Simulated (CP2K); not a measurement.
# Near-edge X-ray absorption of phosphoric acid by TDDFT

Wanted: line positions and strengths at the P L₂,₃ and O K edges of phosphoric acid.

Method: linear-response TDDFT with core-valence separation, all-electron GAPW, in CP2K 2026.2.

## Step 1: The structure

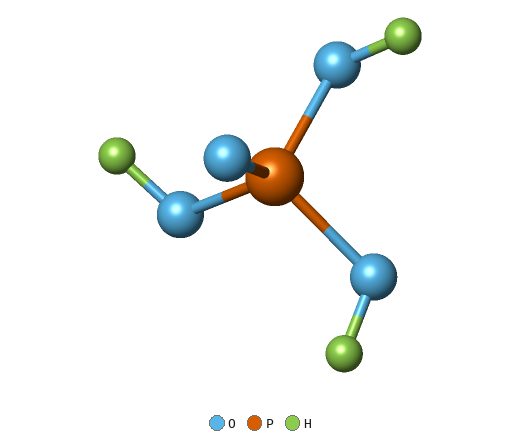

The cell as given, tilted (oxygen blue, phosphorus orange, hydrogen green).

Bond lengths: O1–P2 1.590 Å, P2–O3 1.590 Å, P2–O4 1.590 Å, P2–O5 1.483 Å, O1–H6 0.974 Å, O3–H7 0.974 Å, O4–H8 0.974 Å. Angles: O1–P2–O3 102.2°, O1–P2–O4 102.2°, O1–P2–O5 116.0°, O3–P2–O4 102.2°, O3–P2–O5 116.0°, O4–P2–O5 116.0°, P2–O1–H6 111.1°, P2–O3–H7 111.1°, P2–O4–H8 111.1°.

## Step 2: Geometry

The start structure is a rough guess, built from the bonding pattern.

File run.inp:

```
&GLOBAL
  PROJECT mol
  RUN_TYPE GEO_OPT
  PRINT_LEVEL LOW
  PREFERRED_DIAG_LIBRARY SCALAPACK
&END GLOBAL
&MOTION
  &GEO_OPT
    OPTIMIZER BFGS
    MAX_ITER 60
    MAX_FORCE 6.0E-4
    MAX_DR 6.0E-3
    RMS_DR 3.0E-3
  &END GEO_OPT
&END MOTION
&FORCE_EVAL
  &DFT
    BASIS_SET_FILE_NAME BASIS_MOLOPT_UZH
    POTENTIAL_FILE_NAME POTENTIAL_UZH
    CHARGE 0
    &MGRID
      CUTOFF 320
      REL_CUTOFF 40
    &END MGRID
    &SCF
      EPS_SCF 1.0E-6
      MAX_SCF 60
    &END SCF
    &XC
      &XC_FUNCTIONAL PBE
      &END XC_FUNCTIONAL
    &END XC
  &END DFT
  &SUBSYS
    &CELL
      ABC 11 11 11
      PERIODIC XYZ
    &END CELL
    &TOPOLOGY
      &CENTER_COORDINATES
      &END CENTER_COORDINATES
    &END TOPOLOGY
    &COORD
      O    -0.968300   -0.895500   -0.719300
      P    -0.121400    0.137300    0.142900
      O     0.957700   -0.805700    0.830900
      O     0.740000    0.876400   -0.970200
      O    -0.895900    1.013100    1.054500
      H    -1.630800   -0.436000   -1.265400
      H     0.544100   -1.385700    1.494800
      H     1.374500    1.496200   -0.568300
    &END COORD
    &KIND O
      BASIS_SET TZV2P-MOLOPT-PBE-GTH-q6
      POTENTIAL GTH-PBE-q6
    &END KIND
    &KIND P
      BASIS_SET TZV2P-MOLOPT-PBE-GTH-q5
      POTENTIAL GTH-PBE-q5
    &END KIND
    &KIND H
      BASIS_SET TZV2P-MOLOPT-PBE-GTH-q1
      POTENTIAL GTH-PBE-q1
    &END KIND
  &END SUBSYS
&END FORCE_EVAL
```

Launch:

```bash
$ OMP_NUM_THREADS=2 cp2k.psmp -i run.inp -o run.out
```

Numbers of over 12 decimals in the logs are rounded to 6 here.

The program printed:

```text
 [... set-up and first SCF ...]
    14 DIIS/Diag.  0.23E-06    0.4     0.00000035       -72.6026933865 -2.79E-12
  *** SCF run converged in    14 steps ***
  Electronic density on regular grids:        -32.0000000160       -0.0000000160
  Core density on regular grids:               31.9999999986       -0.0000000014
  Total charge density on r-space grids:       -0.0000000174
  Total charge density g-space grids:          -0.0000000174
  Overlap energy of the core charge distribution:               2.55254e-07
[...]
Total charge density on r-space grids:        0.0000003636
  Total charge density g-space grids:           0.0000003636
  Overlap energy of the core charge distribution:               2.97821e-07
  Self energy of the core charge distribution:               -186.781608
  Core Hamiltonian energy:                                     52.988662
  Hartree energy:                                              78.172377
  Exchange-correlation energy:                                -16.986806
  Total energy:                                               -72.607376
 ENERGY| Total FORCE_EVAL ( QS ) energy [hartree]            -72.607376
```

The job ended after 2.2 min (2 threads of Arm Neoverse V2, shared host; peak memory 0.73 GiB; 4 min of CPU time).

The optimisation converged. Bond lengths (Å): O1–P2 1.596, P2–O3 1.598, P2–O4 1.598, P2–O5 1.471, O–H 0.974.

## Step 3: P L₂,₃ edge, PBEh(45%), aug-cc-pVDZ

One atom of each bonding pattern is excited: P2 (bonded to 4 O).

File run.inp:

```
&GLOBAL
  PROJECT mol
  RUN_TYPE ENERGY
  PRINT_LEVEL LOW
  PREFERRED_DIAG_LIBRARY SCALAPACK
&END GLOBAL
&FORCE_EVAL
  &DFT
    BASIS_SET_FILE_NAME EMSL_BASIS_SETS
    POTENTIAL_FILE_NAME POTENTIAL
    AUTO_BASIS RI_XAS MEDIUM
    CHARGE 0
    &MGRID
      CUTOFF 300
      REL_CUTOFF 50
      NGRIDS 5
    &END MGRID
    &QS
      METHOD GAPW
    &END QS
    &POISSON
      PERIODIC NONE
      PSOLVER WAVELET
    &END POISSON
    &SCF
      SCF_GUESS ATOMIC
      EPS_SCF 1.0E-07
      MAX_SCF 60
    &END SCF
    &RELATIVISTIC
      METHOD ZORA
      ZORA_TYPE MP
      TRANSFORMATION ATOM
    &END RELATIVISTIC
    &XC
      &XC_FUNCTIONAL
        &HYB_GGA_XC_PBEH
          _BETA 0.45
        &END HYB_GGA_XC_PBEH
      &END XC_FUNCTIONAL
      &HF
        FRACTION 0.45
        &MEMORY
          MAX_MEMORY 3600
        &END MEMORY
      &END HF
    &END XC
    &XAS_TDP
      &DONOR_STATES
        DEFINE_EXCITED BY_INDEX
        ATOM_LIST 2
        STATE_TYPES 2p
        N_SEARCH 9
        LOCALIZE
      &END DONOR_STATES
      TAMM_DANCOFF T
      N_EXCITED 16
      EXCITATIONS RCS_SINGLET
      EXCITATIONS RCS_TRIPLET
      SOC
      GRID P 150 200
      &KERNEL
        RI_REGION 3
        &XC_FUNCTIONAL
          &HYB_GGA_XC_PBEH
            _BETA 0.45
          &END HYB_GGA_XC_PBEH
        &END XC_FUNCTIONAL
        &EXACT_EXCHANGE
          FRACTION 0.45
        &END EXACT_EXCHANGE
      &END KERNEL
    &END XAS_TDP
    &LOCALIZE
    &END LOCALIZE
  &END DFT
  &SUBSYS
    &CELL
      ABC 11 11 11
      PERIODIC NONE
    &END CELL
    &TOPOLOGY
      &CENTER_COORDINATES
      &END CENTER_COORDINATES
    &END TOPOLOGY
    &COORD
      O    -0.940376   -0.906974   -0.815384
      P    -0.083360    0.085294    0.095044
      O     0.986563   -0.905907    0.748356
      O     0.804713    0.840148   -0.997719
      O    -0.847401    0.931906    1.023624
      H    -1.798012   -0.508606   -1.049574
      H     0.695890   -1.197940    1.630994
      H     1.181982    1.662078   -0.635341
    &END COORD
    &KIND O
      BASIS_SET aug-cc-pVDZ
      POTENTIAL ALL
    &END KIND
    &KIND P
      BASIS_SET aug-cc-pVDZ
      POTENTIAL ALL
    &END KIND
    &KIND H
      BASIS_SET aug-cc-pVDZ
      POTENTIAL ALL
    &END KIND
  &END SUBSYS
&END FORCE_EVAL
```

The program printed:

```text
[banner, memory and clock lines left out]
 [... set-up lines ...]
 [... banner ...]
 TOTAL NUMBERS AND MAXIMUM NUMBERS
  Total number of            - Atomic kinds:                                   3
                             - Atoms:                                          8
                             - Shell sets:                                    55
                             - Shells:                                        62
                             - Primitive Cartesian functions:                113
                             - Cartesian basis functions:                    156
                             - Spherical basis functions:                    146
  Maximum angular momentum of the orbital basis functions:                     2
 SCF PARAMETERS         Density guess:                                    ATOMIC
                        max_scf:                                              60
                        max_scf_history:                                       0
                        max_diis:                                              4
                        eps_scf:                                        1.00E-07
                        eps_scf_history:                                0.00E+00
                        eps_diis:                                       1.00E-01
                        eps_eigval:                                     1.00E-05
                        level_shift [a.u.]:                             0.000000
                        Mixing method:                           DIRECT_P_MIXING
                        No outer SCF
 Extrapolation method: initial_guess
 Number of electrons:                                                         50
 Number of occupied orbitals:                                                 25
 Number of molecular orbitals:                                                25
 Number of orbital functions:                                                146
 Number of independent orbital functions:                                    146
 SCF WAVEFUNCTION OPTIMIZATION
  Step     Update method      Time    Convergence         Total energy    Change
     1 P_Mix/Diag. 0.40E+00    6.6     0.56871079      -646.3397155131 -6.46E+02
     2 P_Mix/Diag. 0.40E+00    1.2     0.29842011      -645.7716311547  5.68E-01
     3 P_Mix/Diag. 0.40E+00    1.2     0.18526619      -645.5035639267  2.68E-01
     4 P_Mix/Diag. 0.40E+00    1.2     0.11984988      -645.3734096747  1.30E-01
     5 P_Mix/Diag. 0.40E+00    1.2     0.07844628      -645.3068085848  6.66E-02
     6 DIIS/Diag.  0.35E-02    1.2     0.06056605      -645.2711345804  3.57E-02
     7 DIIS/Diag.  0.22E-03    1.2     0.00046295      -645.2240577153  4.71E-02
     8 DIIS/Diag.  0.14E-03    1.2     0.00008129      -645.2240581048 -3.90E-07
     9 DIIS/Diag.  0.20E-03    1.2     0.00005980      -645.2240581110 -6.24E-09
    10 DIIS/Diag.  0.28E-04    1.2     0.00001097      -645.2240581391 -2.81E-08
    11 DIIS/Diag.  0.15E-04    1.2     0.00000515      -645.2240581396 -4.77E-10
    12 DIIS/Diag.  0.59E-05    1.2     0.00000151      -645.2240581397 -7.74E-11
    13 DIIS/Diag.  0.49E-06    1.2     0.00000052      -645.2240581397 -1.39E-11
    14 DIIS/Diag.  0.16E-06    1.2     0.00000011      -645.2240581397 -1.14E-13
    15 DIIS/Diag.  0.13E-06    1.2     0.00000003      -645.2240581397 -9.09E-13
  *** SCF run converged in    15 steps ***
  Electronic density on regular grids:        -36.0092811780       13.9907188220
  Core density on regular grids:               50.0000000000       -0.0000000000
  Hard and soft densities (Lebedev):         -149.3595211089     -135.3688018490
  Total Rho_soft + Rho1_hard - Rho1_soft      -50.0000004379
  Total charge density (r-space):              -0.0000004379
  Total Rho_soft + Rho0_soft (g-space):        -0.0000004366
  Overlap energy of the core charge distribution:               1.15729e-06
  Self energy of the core charge distribution:               -443.479643
  Core Hamiltonian energy:                                   -219.098545
  Hartree energy:                                             124.276437
  Exchange-correlation energy:                                -11.988392
  Hartree-Fock Exchange energy:                               -25.563026
  GAPW| Exc from hard and soft atomic rho1:                   -20.965993
  GAPW| local Eh = 1 center integrals:                        -48.404897
  Total energy:                                              -645.224058
  !===========================================================================!
  !                              XAS TDP                                      !
  !    Starting TDDFPT driven X-rays absorption spectroscopy calculations     !
  !===========================================================================!
  # Create and initialize the XAS_TDP environment
 LOCALIZE| The spread relative to a set of orbitals is computed
 LOCALIZE| Orbitals to be localized: Those with index between          1 and        9
 LOCALIZE| Spread defined by the Berry phase operator
 LOCALIZE| Optimal unitary transformation generated by Jacobi algorithm
  XAS_TDP| Reference calculation: Restricted Closed-Shell Kohn-Sham
  XAS_TDP| Tamm-Dancoff Approximation (TDA): On
  XAS_TDP| Transition Dipole Representation: VELOCITY
  XAS_TDP| EPS_PGF_XAS: 1.0E-05 (= EPS_PGF_ORB)
  XAS_TDP| EPS_FILTER: 1.0E-10
  XAS_TDP| Radial Grid(s) Info: Kind,  na,  nr
                                   P, 150, 200
  XAS_TDP| RI Region's Radius:  3.00 Ang
  XAS_TDP| XC Kernel Functional(s) used for the kernel:
 [... set-up lines ...]
  XAS_TDP| Exact Exchange Kernel: Yes
  EXACT_EXCHANGE| Scale: 0.450
  EXACT_EXCHANGE| Potential : Coulomb
  EXACT_EXCHANGE| EPS_SCREENING: 1.0E-08
  XAS_TDP| Overlap matrix occupation:  1.00
  # Localizing core orbitals for better identification
    Spread Functional     sum_in -w_i ln(|z_in|^2)    sum_in w_i(1-|z_in|^2)
                          sum_in w_i(1-|z_in|^2)/n
    Initial Spread (Berry) :                 1.4435666376        1.4376781337
                                             0.1597420149
    Localization by iterative Jacobi rotation
    Localization  for spin   1 converged in   7342 iterations
    Spread Functional     sum_in -w_i ln(|z_in|^2)    sum_in w_i(1-|z_in|^2)
                          sum_in w_i(1-|z_in|^2)/n
    Total Spread (Berry) :                   1.1821644868        1.1785216648
                                             0.1309468516
  # Diagonalize localized MOs wrt the KS matrix in the subspace of each excited
    atom for better donor state identification.
  # Assign the relevant subset of the    9  lowest energy MOs to excited atoms
                    Associated    Associated        Distance to   MO spread (Ang^2)
  Spin  MO index    atom index     atom kind    MO center (Ang)   -w_i ln(|z_ij|^2)
     1         1             2             P          1.503E-06           4.052E-03
     1         6             2             P          1.931E-03           8.966E-02
     1         7             2             P          1.362E-04           8.223E-02
     1         8             2             P          1.341E-04           8.224E-02
     1         9             2             P          2.035E-03           8.235E-02
  # Integrating the xc kernel on the atomic grids ...
      Excited atom, natoms in RI_REGION:
                 2                    8
  # Computing the RI 3-center Coulomb integrals ...
  # Computing the RI 3-center Exchange integrals for batch    1(/   1) of 1 atoms of kind: P
  # Start of calculations for donor state of type 2p for atom   2 of kind P
    The following localized MO(s) have been associated with the donor state(s)
    based on the overlap with the components of a minimal STO basis:
                                             Spin   MO index     overlap(sum)
                                                1          7          1.72113
                                                1          8          1.61968
                                                1          9          1.53450
    The next best overlap for spin 1 is 0.00918 for MO with index    6
    Mulliken population analysis retricted to the associated MO(s) yields:
                                                  Spin  MO index     charge
                                                     1         7      1.001
                                                     1         8      1.001
                                                     1         9      1.001
    Calculations done:
    First singlet XAS excitation energy (eV):                136.165303
    First triplet XAS excitation energy (eV):                135.961055
    First SOC XAS excitation energy (eV):                    135.696823
  !===========================================================================!
  !     End of TDDFPT driven X-rays absorption spectroscopy calculations      !
  !===========================================================================!
 ENERGY| Total FORCE_EVAL ( QS ) energy [hartree]           -645.224058
```

The job ended after 30 s (2 threads; peak memory 1.3 GiB).

146 basis functions. The leading line of an atom is its first one with 35 % of the strongest within 2.5 eV of its lowest line over the strength cut. The first lines with a strength over 0.0003, states within 0.01 eV together:

| atom | energy (eV) | states | strength, one atom |
| --- | --- | --- | --- |
| P2 (bonded to 4 O) | 135.83 | 3 | 0.0098 |
|  | 136.60 | 3 | 0.0070 |
|  | 137.19 | 2 | 0.0016 |
|  | 137.78 | 2 | 0.0009 |
|  | 137.79 | 2 | 0.0016 |
|  | 137.83 | 2 | 0.0031 |
|  | 137.90 | 2 | 0.0017 |

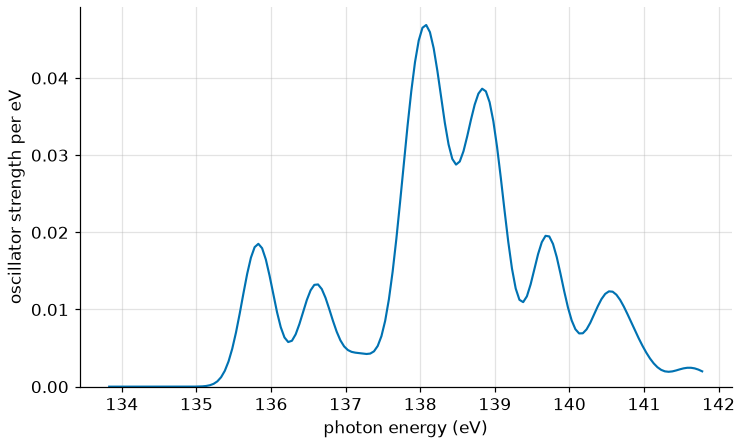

The P L₂,₃ spectrum of all atoms, Gaussian full width 0.5 eV.

## Step 4: GW2X correction, P L₂,₃ edge

Changed: GW2X switched on. The orbitals of the earlier run with this functional and basis are copied in, so most of the SCF is skipped.

Edit run.inp of step 3 so:

```diff
@@ -25,3 +25,3 @@
     &SCF
-      SCF_GUESS ATOMIC
+      SCF_GUESS RESTART
       EPS_SCF 1.0E-07
@@ -72,2 +72,4 @@
       &END KERNEL
+      &GW2X
+      &END GW2X
     &END XAS_TDP
```

The program printed:

```text
 [... SCF ...]
 Total energy:                                              -645.224058
 [...]
  # Start of calculations for donor state of type 2p for atom   2 of kind P
    The following localized MO(s) have been associated with the donor state(s)
    based on the overlap with the components of a minimal STO basis:
                                             Spin   MO index     overlap(sum)
                                                1          7          1.72113
                                                1          8          1.61968
                                                1          9          1.53450
    The next best overlap for spin 1 is 0.00918 for MO with index    6
    Mulliken population analysis retricted to the associated MO(s) yields:
                                                  Spin  MO index     charge
                                                     1         7      1.001
                                                     1         8      1.001
                                                     1         9      1.001
    - GW2X correction for donor MO with spin  1 and MO index    7:
                             iteration                convergence (eV)
                                     1                        3.165366
                                     2                        4.079526
                                     3                        0.757818
                                     4                        0.038132
[...]
Final GW2X shift for this donor MO (eV):   3.833309
    - GW2X correction for donor MO with spin  1 and MO index    8:
                             iteration                convergence (eV)
[...]
Final GW2X shift for this donor MO (eV):   3.793832
    - GW2X correction for donor MO with spin  1 and MO index    9:
                             iteration                convergence (eV)
[...]
5                        0.053437
                                     6                        0.001932
      Final GW2X shift for this donor MO (eV):   3.899446
    Calculations done:
    First singlet XAS excitation energy (eV):                139.969368
    First triplet XAS excitation energy (eV):                139.790773
    First SOC XAS excitation energy (eV):                    139.530332
    Ionization potentials for XPS (GW2X + SOC):              143.434687
                                                             142.572439
                                                             142.662578
  !===========================================================================!
  !     End of TDDFPT driven X-rays absorption spectroscopy calculations      !
  !===========================================================================!
 ENERGY| Total FORCE_EVAL ( QS ) energy [hartree]           -643.513370
```

Elapsed: 14 s, on 2 threads; peak memory 1.3 GiB; 24 s of CPU time.

The closing ENERGY line (-643.513 Ha) differs from the SCF total energy (-645.224 Ha); it is printed after the GW2X step and isn't used here.

The lowest line over the strength cut lies at 139.65 eV, against 135.83 eV (PBEh(45%), aug-cc-pVDZ).

Core ionisation energies at this level: P2 142.57/142.66/143.43 eV; the 2p½ level lies 0.82 eV above the 2p3/2 pair.

[end of part 1 of 2]

[Banner, clock and machine lines of the logs are left out without a mark of their own.]

[Logs are printed without paths, hosts, clocks, repeated set-up lines and the standing remarks that a program may print on its own settings, such as how far it seeks lower states.]

[Hosts, paths, dates, database ids (printed as entryN), source tags and the programs' standing remarks are cut or masked in the printed files.]
